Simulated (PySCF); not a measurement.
## Electronic structure of C5H8Si in real space

```xyz
14

C     3.3481    0.5137   -0.1246
C     2.5036    0.4636    0.9005
C     1.1806   -0.0114    0.7944
C     0.0434   -0.4182    0.7138
Si   -1.6930   -1.0357    0.5959
C    -2.7658    0.3410   -0.1514
H     3.0571    0.1881   -1.1095
H     4.3542    0.8795   -0.0103
H     2.8020    0.7925    1.8894
H    -2.1573   -1.3712    1.9488
H    -1.7094   -2.2223   -0.2701
H    -3.7975    0.0174   -0.2612
H    -2.4040    0.6338   -1.1333
H    -2.7628    1.2286    0.4755
```

Geometry: GFN2-xTB.

Level of theory: PySCF 2.14.0, PBE0/pcSseg-1, SCF density, gas phase, non-relativistic.

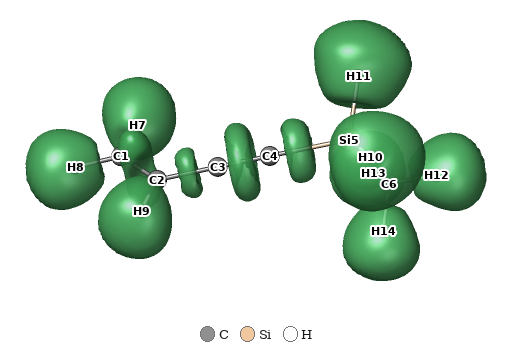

Figure 1. Isosurface of the ELF at 0.8 (green), seen from one side. Only the valence region is drawn (cores and ρ < 0.01 e/Å³ removed).

Q: What do the ELF domains correspond to?

A: The surface consists of three regions between bonded C–C atoms (shared pairs), two regions between bonded C–Si atoms (shared pairs) and eight regions around hydrogen nuclei. Along the contacts the grid gives the following. C–C (1.21 Å): the ELF peaks at about 0.85 between the atoms (a short, multiple covalent bond). C–Si (1.85 Å): the ELF peaks at about 0.95 between the atoms (a covalent bond).

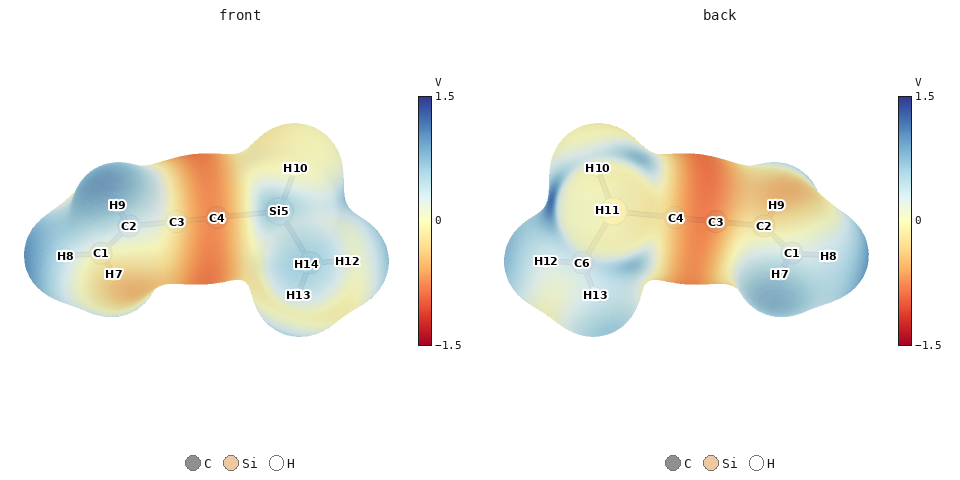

Figure 2. The electrostatic potential painted on the density surface at 0.002 e/bohr³, seen from the front and from behind; the colour scale runs from red (negative) to blue (positive).

Q: Where is the surface potential most negative and most positive?

A: The most negative region (about −0.9 V, or −21 kcal/mol for a unit charge) lies over C3 and C4, the most positive (about +1.1 V, or +25 kcal/mol for a unit charge) over Si5.

Q: How polar is the molecule by this calculation?

A: Its dipole moment is 0.75 D.

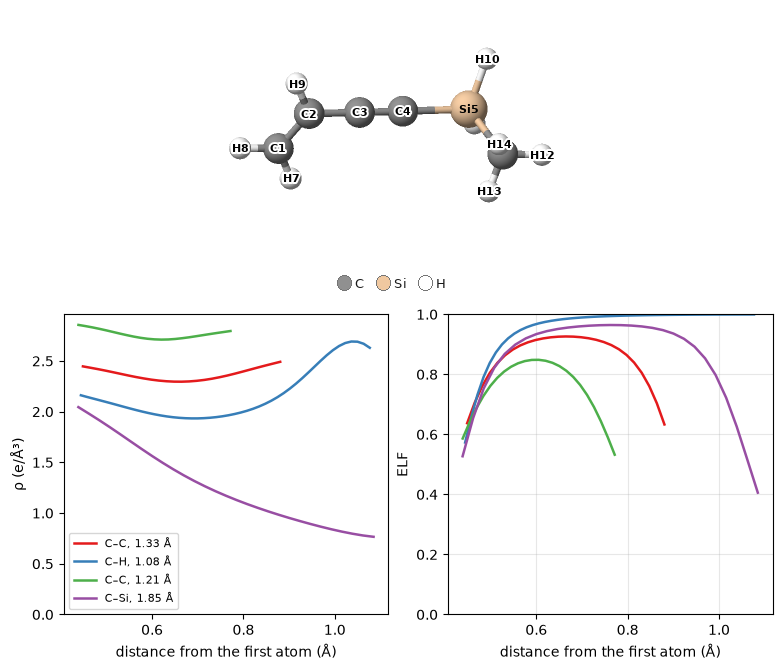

Figure 3. Electron density and ELF along straight lines between neighbouring atoms. The curves leave out the atomic cores. The structure is drawn too.

Q: What kind of bonding do the profiles show?

A: C–C (1.33 Å): ρ at the midpoint is about 2.3 e/Å³; the ELF peaks at about 0.95 between the atoms: a short, multiple covalent bond.
C–H (1.08 Å): ρ at the midpoint is about 2 e/Å³; the ELF climbs to about 1 towards the hydrogen, as it does in any bond to H: an ordinary covalent bond to hydrogen.
C–C (1.21 Å): ρ at the midpoint is about 2.7 e/Å³; the ELF peaks at about 0.85 between the atoms; a multiple bond.
C–Si (1.85 Å): ρ at the midpoint is about 0.92 e/Å³; the ELF peaks at about 0.95 between the atoms: a covalent bond.

Cost: the PBE0/pcSseg-1 NMR shielding run behind this (14 atoms in its input) took 61 s of wall time on one thread of Intel Xeon at 2.5 GHz, with a peak memory of 0.7 GiB. The host was shared with other jobs.
